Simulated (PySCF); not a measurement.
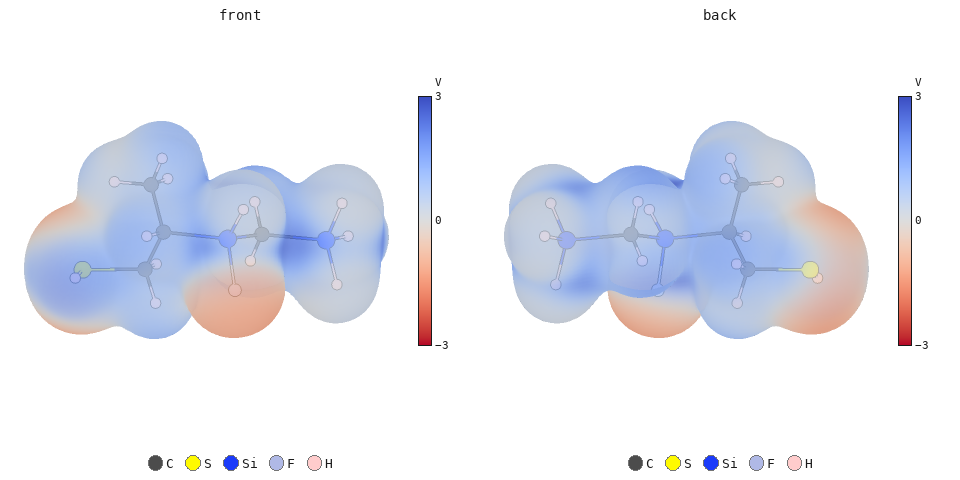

Figure 1: C$_{4}$H$_{13}$FSSi$_{2}$. The molecular electrostatic potential painted on the density surface at 0.004 e/bohr³, seen from the front and from behind; red is negative and blue positive.

Geometry: GFN2-xTB.

All numbers below come from PBE0/pcSseg-1, SCF density, gas phase, non-relativistic (PySCF 2.14.0).

```xyz
21

C    -1.7636    1.3477   -0.0817
C    -1.3024   -0.0095    0.4426
C    -1.7070   -1.1237   -0.5098
S    -3.5235   -1.2992   -0.6884
Si    0.5812   -0.0428    0.7693
F     0.9040   -1.5313    1.3277
C     1.6203    0.2034   -0.7868
Si    3.5007    0.1955   -0.4812
H    -1.5387    2.1326    0.6359
H    -1.2655    1.5860   -1.0193
H    -2.8375    1.3416   -0.2616
H    -1.8101   -0.1906    1.3978
H    -1.3231   -2.0901   -0.1836
H    -1.3579   -0.9231   -1.5225
H    -3.7602   -1.5835    0.5913
H     0.9211    0.8304    1.8850
H     1.3480    1.1434   -1.2648
H     1.3831   -0.5837   -1.5041
H     4.1766    0.3968   -1.7669
H     3.9104   -1.0796    0.1010
H     3.8351    1.2966    0.4245
```

Q: Which sites attract a positive test charge, and which a negative one?

A: A positive charge is drawn to the negative regions and a negative charge to the positive ones. The most negative region (about −1.2 V, or −28 kcal/mol for a unit charge) lies over S4 and F6, the most positive (about +2.3 V, or +53 kcal/mol for a unit charge) over Si5 and Si8.

Timing: the PBE0/pcSseg-1 NMR shielding run behind this (21 atoms in its input) needed 2.5 min (wall time) on one thread of Intel Xeon at 2.5 GHz, with a peak memory of 1.1 GiB. The host was shared with other jobs, which can slow a run.
